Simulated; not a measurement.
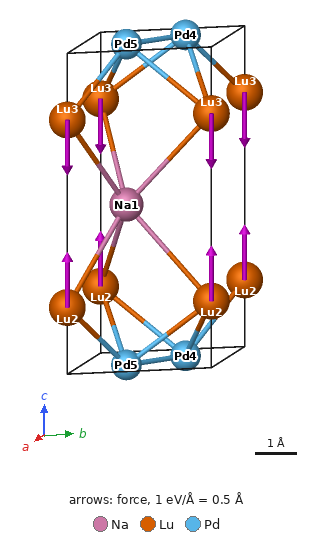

Starting geometry of a crystal of NaLu2Pd2 (a generated structure, set up in P-6m2) (coarse preliminary run) with the computed forces as purple arrows. The picture is a ball-and-stick view of the cell of the calculation, seen slightly off an axis.

Method: DFT PBE, scalar-relativistic, plane waves, PAW. (plane-wave cutoff 420 eV; k-point mesh 6 × 6 × 2; occupations gaussian; smearing width 0.1 eV; no spin polarisation; cell and atoms relaxed; force threshold 0.04 eV/Å; at most 70 steps)

**Is this structure relaxed? If not, where do the atoms go?**

It isn't relaxed: the largest force vector, on Lu atoms, is 2.82 eV/Å. Measured relative to the changing cell, the final displacements run against the starting forces (cosine between the two patterns −1.00). The energy falls by 1007 meV per atom in 8 accepted moves (10 points after the start). The largest force component goes from 2.8 to 0.017 eV/Å. The pressure goes from 46.19 to −0.09 GPa. At 2 points the geometry stayed and the basis and grid were re-selected for the new cell (energy shift of 25.9 meV per atom at most each time). The largest moves relative to the cell, 0.21 Å, are those of Lu2 and Lu3. Lu3 goes along +c. Na and Pd stay in place. The drawn cell changes as follows: a = b 3.766 → 4.442 Å (+18.0 %), c 8.093 → 8.552 Å (+5.7 %); the volume changes by +47.0 %. Some distances before and after: Na1–Lu2 3.213 → 3.730 Å, Pd4–Pd5 2.174 → 2.565 Å, Lu2–Pd4 2.748 → 3.006 Å, Lu2–Lu3 3.362 → 3.135 Å. The space group stays P-6m2 (No. 187). The run took 2.3 min on 1 thread of Arm Neoverse V2, on a shared host, peak memory 0.41 GiB.

Limits of the set-up: the k-point mesh may be coarse for a cell with partly filled bands.
